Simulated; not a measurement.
# Y3Sc: one candidate structure, part 3 of 4

Where does Y3Sc go from the start given, A15 type (Pm-3n, No. 223)?

DFT PBE, scalar-relativistic, plane waves, PAW. Earlier steps stand in the parts before.

### 4 The relaxation

Input file input.yaml:

```yaml
crystal:
  lattice:
    - [6.3452126206, 0.0, 0.0]
    - [0.0, 6.3452126206, 0.0]
    - [0.0, 0.0, 6.3452126206]
  atoms:
    - { symbol: "Y", position: [0.0, 0.5, 0.25] }
    - { symbol: "Y", position: [0.0, 0.5, 0.75] }
    - { symbol: "Y", position: [0.25, 0.0, 0.5] }
    - { symbol: "Y", position: [0.75, 0.0, 0.5] }
    - { symbol: "Y", position: [0.5, 0.75, 0.0] }
    - { symbol: "Y", position: [0.5, 0.25, 0.0] }
    - { symbol: Sc, position: [0.0, 0.0, 0.0] }
    - { symbol: Sc, position: [0.5, 0.5, 0.5] }
basis:
  ecutwfc: 420
kpoints:
  mp_grid: { grid: [6, 6, 6] }
hamiltonian:
  xc: pbe
scf:
  occupations: { method: gaussian, width: 0.1 }
output:
  forces: true
  stress: true
  eigenvalues: true
relax:
  adjacent_minimum: "off"
  f_tol: 0.01
  max_steps: 80
  cell: { stress_tol: 0.05 }
```

Launch:

```console
$ dft run input.yaml --threads 1 --pin off --max-ram 2560MiB --backend cpu --events-out ev --progress --plain --runs-dir out
```

Log (excerpt; [...] marks lines left out):

```text
Warning: RAYON_NUM_THREADS=1 ignored (pool sized by the plan → 1); use --threads N
[...]
Pseudopotentials: kind: paw
Pseudopotential: Y, paw, valence charge 11, recommended cutoff 420 eV (normal), Y.paw
Pseudopotential: Sc, paw, valence charge 11, recommended cutoff 420 eV (normal), Sc.paw
Functional definition: PBE
[...]
Crystal: 8 atoms, lattice volume = 255.469 Å³
[...]
  cell:  # Å, volume = 255.4692 Å³
    - [6.3452126206, 0.0, 0.0]
    - [0.0, 6.3452126206, 0.0]
    - [0.0, 0.0, 6.3452126206]
  atoms:
    - { symbol: Y, position: [0.0, 0.5, 0.25] }
    - { symbol: Y, position: [0.0, 0.5, 0.75] }
    - { symbol: Y, position: [0.25, 0.0, 0.5] }
    - { symbol: Y, position: [0.75, 0.0, 0.5] }
    - { symbol: Y, position: [0.5, 0.75, 0.0] }
    - { symbol: Y, position: [0.5, 0.25, 0.0] }
    - { symbol: Sc, position: [0.0, 0.0, 0.0] }
    - { symbol: Sc, position: [0.5, 0.5, 0.5] }
```

Wall time 33 s (1 thread of Arm Neoverse V2, shared host); peak memory 0.57 GiB.

Relaxation path:

| step | E - E(step 1) (eV/cell) | largest force component (eV/Å) | pressure (GPa) | volume (Å³) |
| --- | --- | --- | --- | --- |
| 1 | 0.0000 | 0.0000 | -0.05 | 255.47 |
| 2 | 0.0000 | 0.0000 | -0.05 | 255.47 |

Step 1 is the start. Step 2 repeats the geometry before it on a plane-wave basis chosen anew for that cell, so its energy need not be comparable with the rows above.

|  | before | after | change |
| --- | --- | --- | --- |
| a (Å) | 6.345 | 6.345 | 0.0 % |
| b (Å) | 6.345 | 6.345 | 0.0 % |
| c (Å) | 6.345 | 6.345 | 0.0 % |
| volume (Å³/atom) | 31.93 | 31.93 | 0.0 % |
| shortest distance (Å) | 3.173 | 3.173 | 0.0 % |
| space group (0.01 Å) | Pm-3n | Pm-3n | same |

The run keeps the 48 symmetry operations of the start, so it could not have lowered the symmetry.

### 5 Reference for the rattle test

input.yaml: that of step 4 with these lines changed.

```diff
@@ -17,3 +17,3 @@
 kpoints:
-  mp_grid: { grid: [6, 6, 6] }
+  mp_grid: { grid: [4, 4, 4] }
 hamiltonian:
@@ -26,6 +26 @@
   eigenvalues: true
-relax:
-  adjacent_minimum: "off"
-  f_tol: 0.01
-  max_steps: 80
-  cell: { stress_tol: 0.05 }
```

Launch:

```console
$ dft run input.yaml --threads 1 --pin off --max-ram 2560MiB --backend cpu --events-out ev --progress --plain --runs-dir out
```

Log (excerpt; [...] marks lines left out):

```text
[...]
SCF converged after 7 iterations
Free energy (F): -27361.489682 eV
[...]
E sigma→0 (E₀):  -27361.407096 eV
Entropy (-TS):   -0.165173 eV (-20.647 meV/atom)
Fermi energy:    8.992306 eV
[...]
--- Forces (eV/Å), atoms counted from 1 ---
  atom   1  Y      0.00000000    -0.00000000    -0.00000000
  atom   2  Y      0.00000000     0.00000000     0.00000000
  atom   3  Y     -0.00000000    -0.00000000     0.00000000
[...]
  atom   5  Y      0.00000000    -0.00000000     0.00000000
  atom   6  Y     -0.00000000     0.00000000     0.00000000
  atom   7  Sc     0.00000000     0.00000000     0.00000000
  atom   8  Sc     0.00000000    -0.00000000     0.00000000
[...]
--- Stress (GPa, compression-positive) ---
        0.021858       0.000000      -0.000000
        0.000000       0.021858       0.000000
        0.000000       0.000000       0.021858
  P = ⅓ Tr σ = 0.0219 GPa (0.219 kbar)
--- Band table (eV; the first three rows and the last of 10) ---
[...]
```

Run time: 6.5 s. Hardware: 1 thread of Arm Neoverse V2, shared host; peak memory 0.49 GiB.

### 6 Random kick, then relaxation

Atoms are moved at random (σ = 0.1 Å a coordinate) and the cell is strained at random by about 1.5 %.

Input file input.yaml:

```yaml
crystal:
  lattice:
    - [6.1902834427, 0.0137703019, -0.0675954755]
    - [0.0137703019, 6.3312355286, -0.0587841212]
    - [-0.0675954755, -0.0587841212, 6.1875585217]
  atoms:
    - { symbol: "Y", position: [-0.0027209537, 0.4979737946, 0.2356767742] }
    - { symbol: "Y", position: [-0.0214565522, 0.4785708822, 0.7416661663] }
    - { symbol: "Y", position: [0.2577433387, 0.0103412958, 0.485309365] }
    - { symbol: "Y", position: [0.7774965885, 0.0047348485, 0.5027394197] }
    - { symbol: "Y", position: [0.4994738657, 0.7419758839, -0.0076285842] }
    - { symbol: "Y", position: [0.4957065712, 0.2638213244, 0.0198195559] }
    - { symbol: Sc, position: [0.0143942668, 0.0207351769, 0.0378683832] }
    - { symbol: Sc, position: [0.4793628749, 0.4818467937, 0.4845489199] }
basis:
  ecutwfc: 420
kpoints:
  mp_grid: { grid: [4, 4, 4] }
hamiltonian:
  xc: pbe
scf:
  occupations: { method: gaussian, width: 0.1 }
output:
  forces: true
  stress: true
  eigenvalues: true
relax:
  adjacent_minimum: "off"
  f_tol: 0.015
  max_steps: 120
  cell: { stress_tol: 0.15 }
```

Launch:

```console
$ dft run input.yaml --threads 1 --pin off --max-ram 2560MiB --backend cpu --events-out ev --progress --plain --runs-dir out
```

Log:

```text
Warning: RAYON_NUM_THREADS=1 ignored (pool sized by the plan → 1); use --threads N
Engine: dft, aarch64-unknown-linux-gnu
Pseudopotentials: kind: paw
Pseudopotential: Y, paw, valence charge 11, recommended cutoff 420 eV (normal), Y.paw
Pseudopotential: Sc, paw, valence charge 11, recommended cutoff 420 eV (normal), Sc.paw
Functional definition: PBE
  parameter kappa = 0.804
  parameter beta = 0.06672455060314922
  exchange = pbe_x(kappa = kappa, mu = beta*pi^2/3)
  correlation = pbe_c(beta = beta)
Crystal: 8 atoms, lattice volume = 242.452 Å³
Basis set: ecut = 420 eV, 4747 PW (Γ), exchange–correlation on 90×90×90 points (8 copies of the dense FFT grid, shifted against one another)
Bands: 53, of which v1, the nominal top of the filled ones, is band 44 counted from 1 (43 counted from 0)
Symmetry: 1 space group operations
Space group: P1 (ITA 1), of the structure as read, at distance tolerance 6.2e-5 Å
k-points: 36 of 64 (time reversal used)
Non-local potential: Y, projectors of the file, l = 0: 3, l = 1: 2, l = 2: 2, l = 3: 1
Non-local potential: Sc, projectors of the file, l = 0: 3, l = 1: 2, l = 2: 3, l = 3: 1
PAW form: soft (Blöchl's): semilocal exchange-correlation on the pseudo side does not see the compensation charge
PAW one-centre angular grid: Y, 590 points (default); XC on 64 Gauss nodes
PAW one-centre angular grid: Sc, 590 points (default); XC on 64 Gauss nodes
Initial density: superposition of atomic densities (neutral atoms: chi_scale 0, normalization atom), corrected by the library's trained network
Initial wavefunctions: pseudopotential atomic-orbital guess
Functional: x = pbe(κ = 0.804, μ = 0.2195149727645171), c = pbe(β = 0.06672455060314922)
SCF iter   1: F=—  HF=-27361.233217 eV  |F-HF|=—  |Δ(HF+E_count)|=         —  Δρ=6.27e-3  dr2=2.13e-1  ethr=1.77e-3  ⟨swp⟩=6.2  Hψ=7644  notcnv=0
preconditioner: auto → Kerker (q_TF=auto, 2.304 Å⁻¹)  [metal: Δε(μ)=0.001 eV  Ē_g=1.711 eV  σ=0.100 eV  W_gap=0.00  n_scr=56 (ndim 8)  ℏωp=11.7 eV  f_vac=0.000  D(μ)=24.95/eV (n_scr^D=332)]
SCF iter   2: F=—  HF=-27361.225430 eV  |F-HF|=—  |Δ(HF+E_count)|=   7.79e-3  Δρ=2.89e-3  dr2=3.63e-2  ethr=2.42e-4  ⟨swp⟩=1.2  Hψ=2202  notcnv=0
SCF iter   3: F=—  HF=-27361.223339 eV  |F-HF|=—  |Δ(HF+E_count)|=   2.09e-3  Δρ=8.33e-4  dr2=2.32e-3  ethr=4.12e-5  ⟨swp⟩=2.0  Hψ=2209  notcnv=0
SCF iter   4: F=—  HF=-27361.223301 eV  |F-HF|=—  |Δ(HF+E_count)|=   3.79e-5  Δρ=2.23e-4  dr2=2.08e-4  ethr=2.64e-6  ⟨swp⟩=2.0  Hψ=2254  notcnv=0
SCF iter   5: F=—  HF=-27361.223300 eV  |F-HF|=—  |Δ(HF+E_count)|=   1.31e-6  Δρ=6.75e-5  dr2=2.26e-5  ethr=2.37e-7  ⟨swp⟩=1.8  Hψ=2115  notcnv=0
SCF iter   6: F=—  HF=-27361.223167 eV  |F-HF|=—  |Δ(HF+E_count)|=   1.33e-4  Δρ=2.21e-5  dr2=3.19e-6  ethr=2.56e-8  ⟨swp⟩=2.0  Hψ=2120  notcnv=0
SCF iter   7: F=—  HF=-27361.223167 eV  |F-HF|=—  |Δ(HF+E_count)|=   1.20e-8  Δρ=6.21e-6  dr2=1.69e-7  ethr=3.62e-9  ⟨swp⟩=1.4  Hψ=1945  notcnv=0
SCF iter   8: F=-27361.223167 eV  HF=-27361.223167 eV  |F-HF|=4.57e-9  |Δ(HF+E_count)|=   7.68e-9  Δρ=1.64e-6  dr2=1.12e-8  ethr=1.14e-10  ⟨swp⟩=6.0  Hψ=6075  notcnv=0
SCF 1 converged in 8 iterations: F = -27361.223167 eV  dr2 = 1.12e-8
relax step   1: F+E_penalty+E_count = -27361.22316721 eV  Δ(F+E_penalty+E_count) = +0.000e0 eV  max|allowed force component| = 6.842e-1 eV/Å  Δτ_max = 0.0000 Å  P = +2.202 GPa  Ω = 242.452 Å³  (8 SCF iters, dr2 threshold 1.00e-7 eV, accepted)
[... from here on, the SCF cycles and remarks between the steps are left out ...]
relax step   2: F+E_penalty+E_count = -27361.60777102 eV  Δ(F+E_penalty+E_count) = -3.846e-1 eV  max|allowed force component| = 3.403e-1 eV/Å  Δτ_max = 0.1661 Å  P = -0.058 GPa  Ω = 253.870 Å³  energy of the carried Pulay correction = -5.375e-4 eV  (8 SCF iters, dr2 threshold 8.00e-7 eV, accepted)
relax step   3: F+E_penalty+E_count = -27361.79716203 eV  Δ(F+E_penalty+E_count) = -1.894e-1 eV  max|allowed force component| = 2.117e-1 eV/Å  Δτ_max = 0.2000 Å  P = -0.711 GPa  Ω = 256.674 Å³  energy of the carried Pulay correction = -6.633e-4 eV  (7 SCF iters, dr2 threshold 8.00e-7 eV, accepted)
relax step   4: F+E_penalty+E_count = -27361.92702964 eV  Δ(F+E_penalty+E_count) = -1.299e-1 eV  max|allowed force component| = 3.306e-1 eV/Å  Δτ_max = 0.1904 Å  P = -0.644 GPa  Ω = 255.130 Å³  energy of the carried Pulay correction = -5.943e-4 eV  (6 SCF iters, dr2 threshold 8.00e-7 eV, accepted)
relax step   5: F+E_penalty+E_count = -27362.07588550 eV  Δ(F+E_penalty+E_count) = -1.489e-1 eV  max|allowed force component| = 3.168e-1 eV/Å  Δτ_max = 0.1904 Å  P = -0.386 GPa  Ω = 252.187 Å³  energy of the carried Pulay correction = -4.608e-4 eV  (6 SCF iters, dr2 threshold 8.00e-7 eV, accepted)
relax step   6: F+E_penalty+E_count = -27362.22607927 eV  Δ(F+E_penalty+E_count) = -1.502e-1 eV  max|allowed force component| = 1.741e-1 eV/Å  Δτ_max = 0.1920 Å  P = -0.104 GPa  Ω = 249.427 Å³  energy of the carried Pulay correction = -3.332e-4 eV  (6 SCF iters, dr2 threshold 8.00e-7 eV, accepted)
relax step   7: F+E_penalty+E_count = -27362.37931056 eV  Δ(F+E_penalty+E_count) = -1.532e-1 eV  max|allowed force component| = 1.993e-1 eV/Å  Δτ_max = 0.1950 Å  P = +0.110 GPa  Ω = 247.132 Å³  energy of the carried Pulay correction = -2.253e-4 eV  (6 SCF iters, dr2 threshold 8.00e-7 eV, accepted)
relax step   8: F+E_penalty+E_count = -27362.55661222 eV  Δ(F+E_penalty+E_count) = -1.773e-1 eV  max|allowed force component| = 2.020e-1 eV/Å  Δτ_max = 0.1952 Å  P = +0.169 GPa  Ω = 245.713 Å³  energy of the carried Pulay correction = -1.577e-4 eV  (6 SCF iters, dr2 threshold 8.00e-7 eV, accepted)
relax step   9: F+E_penalty+E_count = -27362.73896090 eV  Δ(F+E_penalty+E_count) = -1.823e-1 eV  max|allowed force component| = 2.240e-1 eV/Å  Δτ_max = 0.1951 Å  P = +0.178 GPa  Ω = 244.738 Å³  energy of the carried Pulay correction = -1.109e-4 eV  (6 SCF iters, dr2 threshold 8.00e-7 eV, accepted)
relax step  10: F+E_penalty+E_count = -27362.87410837 eV  Δ(F+E_penalty+E_count) = -1.351e-1 eV  max|allowed force component| = 1.983e-1 eV/Å  Δτ_max = 0.1949 Å  P = +0.191 GPa  Ω = 244.201 Å³  energy of the carried Pulay correction = -8.504e-5 eV  (6 SCF iters, dr2 threshold 8.00e-7 eV, accepted)
relax step  11: F+E_penalty+E_count = -27363.10017983 eV  Δ(F+E_penalty+E_count) = -2.261e-1 eV  max|allowed force component| = 2.890e-1 eV/Å  Δτ_max = 0.2000 Å  P = +0.361 GPa  Ω = 243.556 Å³  energy of the carried Pulay correction = -5.380e-5 eV  (6 SCF iters, dr2 threshold 8.00e-7 eV, accepted)
relax step  12: F+E_penalty+E_count = -27363.31137485 eV  Δ(F+E_penalty+E_count) = -2.112e-1 eV  max|allowed force component| = 1.691e-1 eV/Å  Δτ_max = 0.1952 Å  P = +0.377 GPa  Ω = 244.123 Å³  energy of the carried Pulay correction = -8.126e-5 eV  (6 SCF iters, dr2 threshold 8.00e-7 eV, accepted)
relax step  13: F+E_penalty+E_count = -27363.53056557 eV  Δ(F+E_penalty+E_count) = -2.192e-1 eV  max|allowed force component| = 6.222e-2 eV/Å  Δτ_max = 0.1285 Å  P = -0.043 GPa  Ω = 246.067 Å³  energy of the carried Pulay correction = -1.747e-4 eV  (6 SCF iters, dr2 threshold 8.00e-7 eV, accepted)
relax step  14: F+E_penalty+E_count = -27363.54393432 eV  Δ(F+E_penalty+E_count) = -1.337e-2 eV  max|allowed force component| = 2.432e-2 eV/Å  Δτ_max = 0.0357 Å  P = -0.018 GPa  Ω = 245.840 Å³  energy of the carried Pulay correction = -1.638e-4 eV  (6 SCF iters, dr2 threshold 8.00e-7 eV, accepted)
relax step  15: F+E_penalty+E_count = -27363.54481363 eV  Δ(F+E_penalty+E_count) = -8.793e-4 eV  max|allowed force component| = 2.983e-3 eV/Å  Δτ_max = 0.0096 Å  P = +0.009 GPa  Ω = 245.695 Å³  energy of the carried Pulay correction = -1.569e-4 eV  (6 SCF iters, dr2 threshold 3.70e-8 eV, accepted)
relax step  16: F+E_penalty+E_count = -27363.54551490 eV  Δ(F+E_penalty+E_count) = -7.013e-4 eV  max|allowed force component| = 2.960e-3 eV/Å  Δτ_max = 0.0000 Å  P = +0.016 GPa  Ω = 245.695 Å³  stress off target by 4.43e-2 GPa  SCF on the basis re-selected at this cell (its energy is not comparable with the rows above)  (8 SCF iters)
basis re-selected at this cell: Δ(F+E_penalty+E_count) = -7.013e-4 eV, ΔP = +0.006 GPa vs the last step (what re-selecting the basis moved, of the pressure what is left beyond the Pulay correction that the steps carried, after the strain that the cell walked since its last selection, with what the two solves' SCF thresholds leave and, on support functions, any second-order correction that the steps lacked; it is no measure of the basis error at this ecutwfc). The dense FFT grid was sized anew with the basis: this SCF ran on 40×48×45 points, the steps before it on 45×45×45, so part of this shift can come from that change (see relax.cell in the input reference). This SCF's stress stands 4.43e-2 GPa from its target on what of the cell is left free (relax.cell.stress_tol is 1.50e-1 GPa) and its largest allowed force component is 2.96e-3 eV/Å (relax.f_tol is 1.50e-2 eV/Å): within both
SCF converged after 8 iterations
Free energy (F): -27363.545515 eV
Harris-Foulkes:  -27363.545515 eV  (|F-HF|=3.64e-12)
Internal energy: -27363.478840 eV  (E = F + TS)
E sigma→0 (E₀):  -27363.512178 eV
Entropy (-TS):   -0.066674 eV (-8.334 meV/atom)
Fermi energy:    9.342791 eV
--- Per-component energies (eV) ---
  E_band       = -1068.014737
  E_kinetic    = 2347.088804
  E_local      = -5408.607366  (includes V_loc(G=0)·N_el)
  E_nonlocal   = 466.988681
  E_hartree    = 1763.118869
  E_xc         = -1245.439457
  E_vxc        = -1448.388610  (∫ρ·V_xc dr)
  E_paw        = -18862.876207  (= ΣΔE_a)
  E_vpaw       = -551.334023  (= ΣTr[D̂ρ^β])
  E_aug_tail   = 0.000038  (compensation charges beyond the density's cutoff)
  E_ewald      = -6423.752203
  E_smearing   = -0.066674  (= −TS)
  E_closure    = -0.000000  (closes the sum)
  Σ components = -27363.545515   (vs F -27363.545515, Δ=0.00e0)
--- Forces (eV/Å), atoms counted from 1 ---
  atom   1  Y     -0.00054779     0.00148955    -0.00048844
  atom   2  Y      0.00200404    -0.00158494     0.00196884
  atom   3  Y      0.00040793    -0.00030010     0.00065950
  atom   4  Y     -0.00042230    -0.00108980     0.00115254
  atom   5  Y     -0.00164765    -0.00030959    -0.00035134
  atom   6  Y      0.00036859     0.00140175    -0.00296012
  atom   7  Sc    -0.00029512    -0.00083886     0.00158301
  atom   8  Sc     0.00013230     0.00123202    -0.00156403
  max |Σ_I F_I| component: 3.59e-8 eV/Å
--- Stress (GPa, compression-positive) ---
        0.004357       0.000898      -0.000288
        0.000898       0.041325       0.011365
       -0.000288       0.011365       0.001319
  P = ⅓ Tr σ = 0.0157 GPa (0.157 kbar)
--- Band table (eV; the first three rows and the last of 36) ---
  k-point 0: bands = ["-40.4171", "-40.4170", "-33.1996", "-33.1563", "-33.1484", "-33.1252", "-33.1249", "-33.1060", "-19.0374", "-19.0359", "-19.0338", "-19.0332", "-19.0219", "-19.0202", "-13.4385", "-13.3859", "-13.3535", "-13.2858", "-13.2808", "-13.2800", "-13.2656", "-13.2451", "-13.1910", "-13.0996", "-13.0815", "-13.0499", "-13.0309", "-13.0170", "-12.9958", "-12.9764", "-12.9720", "-12.9639", "4.5963", "7.3998", "7.5732", "7.7109", "7.8092", "8.1877", "8.5529", "8.6680", "8.7886", "8.8146", "8.8850", "8.9010", "9.0383", "9.2577", "10.0940", "10.3823", "10.4492", "10.5171", "10.7617", "10.7677", "10.8350"]
[... 3 lines left out ...]
--- Relaxed structure (15 steps of the walk, 15 accepted, 1 SCFs on fresh bases) ---
  F+E_penalty+E_count = -27363.54551490 eV   max|allowed force component| = 2.960e-3 eV/Å   (the final SCF, on the basis selected at the relaxed cell)
  cell:  # Å, volume = 245.6949 Å³
    - [5.539248685690106, 0.0014307091127041642, -0.0033824473551888473]
    - [-0.002092248336337757, 7.167207919529187, 0.0030902857645284595]
    - [0.003709966114110737, -0.006051403424453733, 6.188635434833811]
  atoms:
    - { symbol: Y, position: [-0.06245973531363517, 0.5625056231129087, 0.15438785769753158] }
    - { symbol: Y, position: [-0.06260633871395915, 0.314227358037486, 0.6423467033404111] }
    - { symbol: Y, position: [0.43746280941875026, 0.06246621019783186, 0.4706051826935717] }
    - { symbol: Y, position: [0.9375296450759887, -0.18902167509760376, 0.642388534237536] }
    - { symbol: Y, position: [0.43759832914551855, 0.8140545149879574, -0.017435157197054768] }
    - { symbol: Y, position: [0.43747020994655017, 0.3107757171536091, -0.01729675150110612] }
    - { symbol: Sc, position: [-0.062476327677677884, 0.0625741607108937, 0.14226818776309932] }
    - { symbol: Sc, position: [0.43748140801846475, 0.562418090896917, 0.48273544296601095] }
```

Wall time 12 min (1 thread of Arm Neoverse V2, shared host); peak memory 0.63 GiB.

Relaxation path:

```
step  E - E(step 1) (eV/cell)  largest force component (eV/Å)  pressure (GPa)  volume (Å³)
   1                   0.0000                          0.6842            2.20       242.45
   2                  -0.3846                          0.3403           -0.06       253.87
   3                  -0.5740                          0.2117           -0.71       256.67
   4                  -0.7039                          0.3306           -0.64       255.13
   5                  -0.8527                          0.3168           -0.39       252.19
   6                  -1.0029                          0.1741           -0.10       249.43
   7                  -1.1561                          0.1993            0.11       247.13
   8                  -1.3334                          0.2020            0.17       245.71
   9                  -1.5158                          0.2240            0.18       244.74
  10                  -1.6509                          0.1983            0.19       244.20
  11                  -1.8770                          0.2890            0.36       243.56
  12                  -2.0882                          0.1691            0.38       244.12
  13                  -2.3074                          0.0622           -0.04       246.07
  14                  -2.3208                          0.0243           -0.02       245.84
  15                  -2.3216                          0.0030            0.01       245.69
  16                  -2.3223                          0.0030            0.02       245.69
```

Step 1 is the start. Step 16 repeats the geometry before it on a plane-wave basis chosen anew for that cell, so its energy need not be comparable with the rows above.

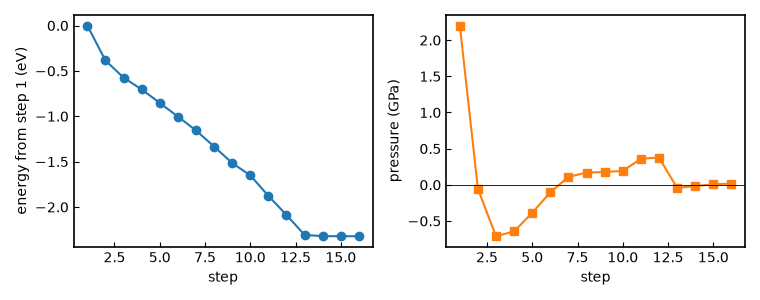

Energy and pressure along the relaxation.

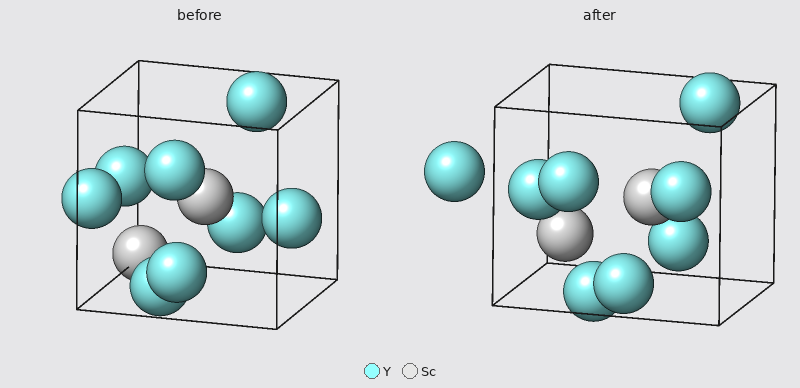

Before and after, at one scale.

|  | before | after | change |
| --- | --- | --- | --- |
| a (Å) | 6.191 | 5.539 | -10.5 % |
| b (Å) | 6.332 | 7.167 | +13.2 % |
| c (Å) | 6.188 | 6.189 | 0.0 % |
| α (°) | 91.08 | 90.03 | -1.1 % |
| β (°) | 91.25 | 90.00 | -1.4 % |
| γ (°) | 89.74 | 90.00 | +0.3 % |
| volume (Å³/atom) | 30.31 | 30.71 | +1.3 % |
| shortest distance (Å) | 2.978 | 3.435 | +15.3 % |
| space group (0.01 Å) | P1 | Pmmn | changed |

Against the unmoved cell on the same mesh the energy changed by -263.1 meV/atom and the volume by -3.8 %; the space group found is Pmmn at a tolerance of 0.1 Å. It fell into a lower structure: the start was a saddle or a shallow minimum. That structure is relaxed properly next.

(Part 3 of 4 ends here.)
